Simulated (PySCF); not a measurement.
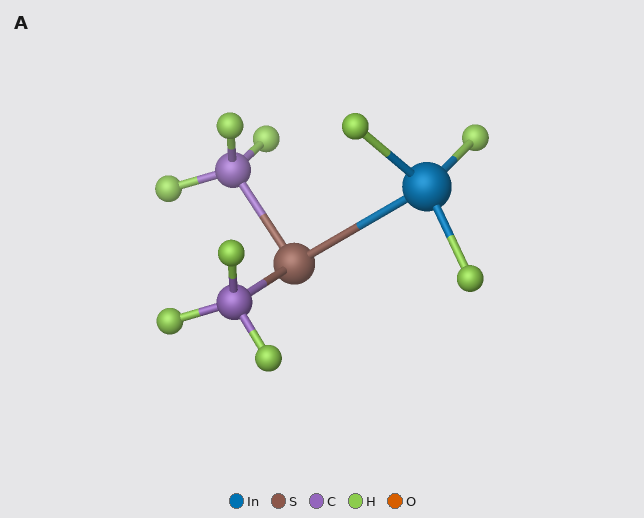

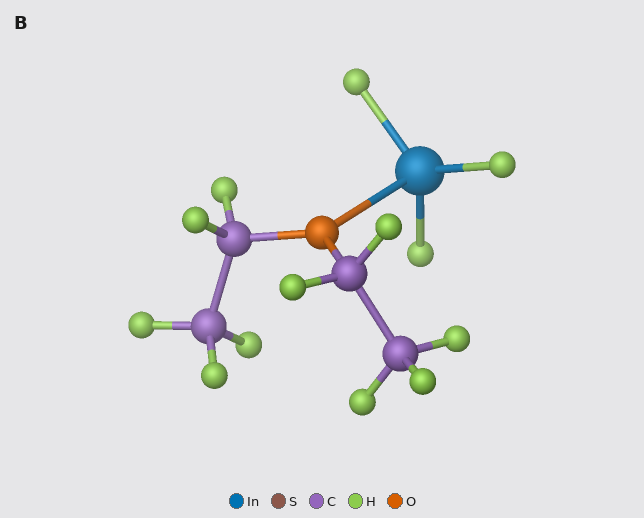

Two related species, optimised with PBE0-D3(BJ)/def2-SVP; properties computed with PySCF 2.14.0. Both: charge 0, singlet.

What are A and B?

Answer. A is In(SMe2)H3, B is In(OEt2)H3.

Compare them. With CAM-B3LYP/def2-SVPD, core potentials on In: dipole moment (D), HOMO–LUMO gap (eV), HOMO energy (Kohn–Sham orbital) (eV), lowest vertical singlet excitation (eV), mean static polarisability (bohr³). With PBE0-D3(BJ)/def2-SVP: mean In–H length (Å).

| quantity | A | B |
| --- | --- | --- |
| dipole moment (D) | 4.03 | 4.24 |
| HOMO–LUMO gap (eV) | 9.27 | 9.28 |
| HOMO energy (Kohn–Sham orbital) (eV) | −8.79 | −8.62 |
| lowest vertical singlet excitation (eV) | 6.08 | 6.00 |
| mean static polarisability (bohr³) | 91.4 | 97.0 |
| mean In–H length (Å) | 1.743 | 1.742 |

Each is one conformer, and no frequency run is at hand to confirm it as a minimum.

Time and hardware: 4 timed runs behind this (inputs of 13 to 19 atoms) took 41 s to 4.1 min of wall time each, on one thread of Arm Neoverse V2. The hosts were shared with other jobs, which can slow a run.
